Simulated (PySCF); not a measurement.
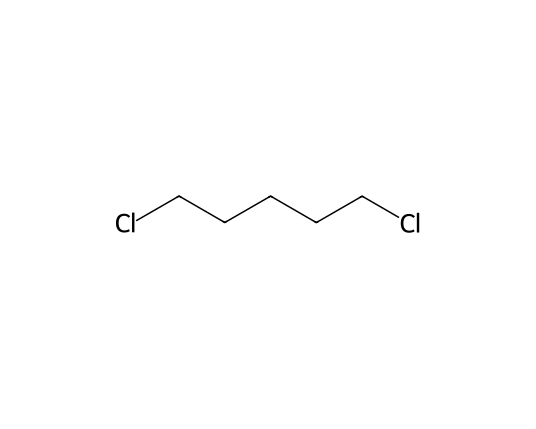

Simulated data, not a measurement (program: PySCF).

**Give its SMILES.**

ClCCCCCCl

**Give the formula, hydrogens included.**

C5H10Cl2.

**An optimisation with PBE0-D3(BJ)/def2-TZVP gave a structure of which point group?**

C2. Other conformers may differ.

The PBE0-D3(BJ)/def2-TZVP geometry optimisation behind this (17 atoms in its input) took 8.9 min on 2 threads of Intel Xeon at 2.5 GHz, with a peak memory of 1.7 GiB. The host was shared, so the time is rough.
